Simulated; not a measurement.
**What do other settings change for C(110) slab, H on the bottom face, stepped (81 atoms)?**

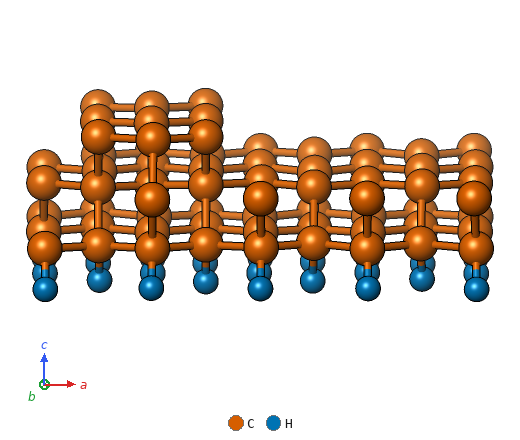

The cell (carbon orange, hydrogen blue). Some periodic images of atoms are drawn too.

The cell holds 81 atoms: 57 C and 24 H. Its edges and angles: a = 10.089 Å, b = 10.701 Å, c = 13.412 Å, α = 90.0°, β = 90.0°, γ = 90.0°. It derives from C (diamond-structure). Diamond-structure C (a = 3.567 Å), (110) slab of 3 atomic planes, 4 x 3 surface cells, H on the broken bonds of the bottom face, 10 Å of vacuum; the top repeat layer removed from part of the cell (two steps); displaced by a Gaussian of 0.02 Å. Regions: slab, 57 atoms (57 C); hydrogen, 24 atoms (24 H). Vacuum lies along c.

Geometry: as built.

Reference run: Kohn-Sham DFT, PBE+D3(BJ), PAW (set soft_2), plane waves, cutoff 420 eV, Γ point, fermi-dirac smearing of 0.05 eV.

```
r.m.s. force component                           : 1.787 eV/Å
spacing of highest filled and lowest empty level : 0.2601 eV
SCF cycles                                       : 11
time                                             : 14 s on 4 threads of AMD EPYC 7R43, shared host
```

**Question.** The same geometry is run again with each of these changes. How far do the results move, and how long does each run take?
- cutoff 500 eV
- functional PBEsol+D3(BJ)
- support functions low
- own harder PAW set (820 eV)
- k-mesh 2×2×1
- dispersion D3(BJ)+ATM
- hamiltonian.pseudopotentials.kind = "paw", hamiltonian.pseudopotentials.source = "jth" and scf.initial_density.chi_scale = 0.1

Differences are against the plane-wave reference (Kohn-Sham DFT, PBE+D3(BJ), PAW (set soft_2), plane waves), whose r.m.s. force component is 1.79 eV/Å. Energies are set beside the reference only for runs with its functional, potentials and electron count. Times are for 4 threads of AMD EPYC 7R43, shared host. The reference's time includes ELF and grids, which some other runs skip.

```tsv
run	Δ force, r.m.s. (meV/Å)	share of r.m.s. force (%)	Δ energy (meV/atom)	Δ gap (eV)	cycles	time	host memory (GiB)
reference	-	-	-	-	11	14 s	1.3
cutoff 500 eV	3.34	0.187	-2.83	1.0e-4	11	15 s	1.5
functional PBEsol+D3(BJ)	112	6.26	-	-0.0149	11	11 s	1.3
support functions low	3.99	0.223	-3.66	0	16	62 s	2.2
own harder PAW set (820 eV)	2.40	0.134	-	-1.0e-4	11	28 s	2.9
k-mesh 2×2×1	110	6.17	-2.10	-	13	38 s	5.5
dispersion D3(BJ)+ATM	1.24	0.0695	-	0	11	11 s	1.3
hamiltonian.pseudopotentials.kind = "paw", hamiltonian.pseudopotentials.source = "jth" and scf.initial_density.chi_scale = 0.1	8.96	0.502	-	-0.0012	11	28 s	5.0
```

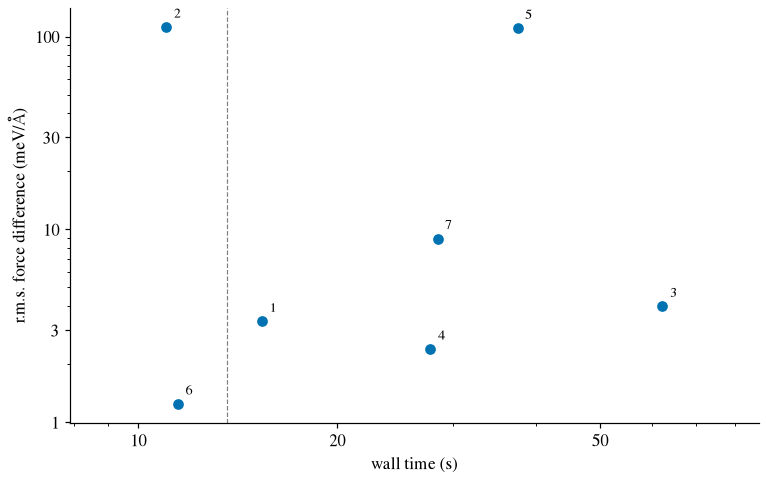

Force difference from the reference against wall time; the dashed line marks the reference's time. Points: 1 cutoff 500 eV; 2 functional PBEsol+D3(BJ); 3 support functions low; 4 own harder PAW set (820 eV); 5 k-mesh 2×2×1; 6 dispersion D3(BJ)+ATM; 7 hamiltonian.pseudopotentials.kind = "paw", hamiltonian.pseudopotentials.source = "jth" and scf.initial_density.chi_scale = 0.1.

Among the changes of functional, dispersion, potentials or spin set against this reference that can be judged, functional PBEsol+D3(BJ) moves the forces most, by 112 meV/Å r.m.s. (6.3 %). Left aside, for changing more than the model or being in doubt: hamiltonian.pseudopotentials.kind = "paw", hamiltonian.pseudopotentials.source = "jth" and scf.initial_density.chi_scale = 0.1 (9.0 meV/Å). Among numerical settings the force difference runs from 3.3 meV/Å (cutoff 500 eV) to 110 meV/Å (k-mesh 2×2×1). The tighter setting k-mesh 2×2×1 moves forces by 6.2 %, so the reference isn't converged in that respect. At 81 atoms the run with support functions low takes roughly 4.6 times the time of plane waves (whose run also made extra analyses, so the like-for-like ratio is larger), in 16 SCF cycles against 11. Differences between support functions and plane waves include what basis error the plane-wave run still has. The slab bears a dipole and has periodic images along its normal, so a spurious field crosses the vacuum. The main run has no spin polarisation, so any moments at edges, vacancies or dangling bonds can't form in it.

[Logs are printed without paths, hosts, clocks, repeated set-up lines and the standing remarks that a program may print on its own settings, such as how far it seeks lower states.]

[Hosts, paths, dates, database ids (printed as entryN), source tags and the programs' standing remarks are cut or masked in the printed files.]
